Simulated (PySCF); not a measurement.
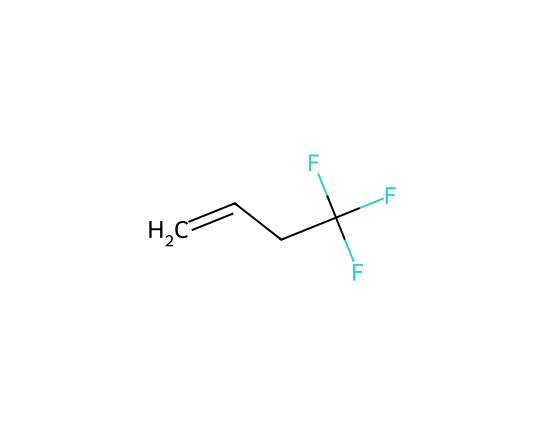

The drawing above gives the connectivity. The computed structure is the end point of a PBE0-D3(BJ)/def2-SVP optimisation. No frequency run is at hand to confirm it as a minimum.

What does the molecule look like in three dimensions?

Formula C₄H₅F₃. As SMILES it reads `C=CCC(F)(F)F`. It has no ring. Among its groups: alkene, C–F bond. This geometry has C1 symmetry. Coordination: 2 C trigonal planar; 2 C tetrahedral.

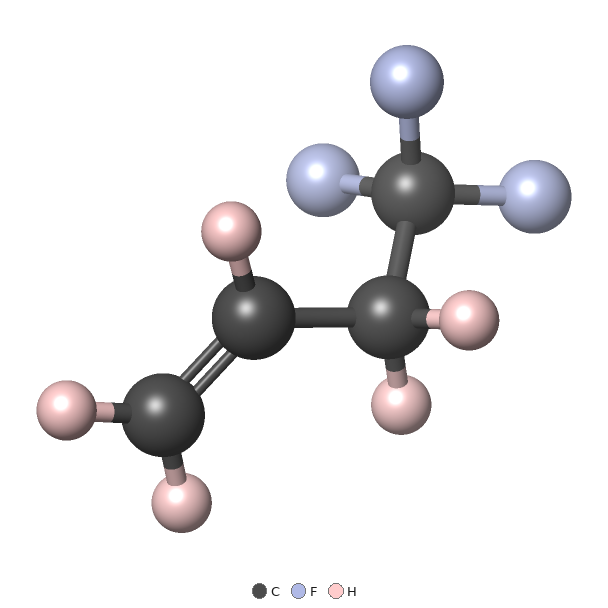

The PBE0-D3(BJ)/def2-SVP geometry optimisation behind this (12 atoms in its input) needed 51 s on one thread of Arm Neoverse V1, with a peak memory of 0.51 GiB. The host was shared with other jobs, which can slow a run.
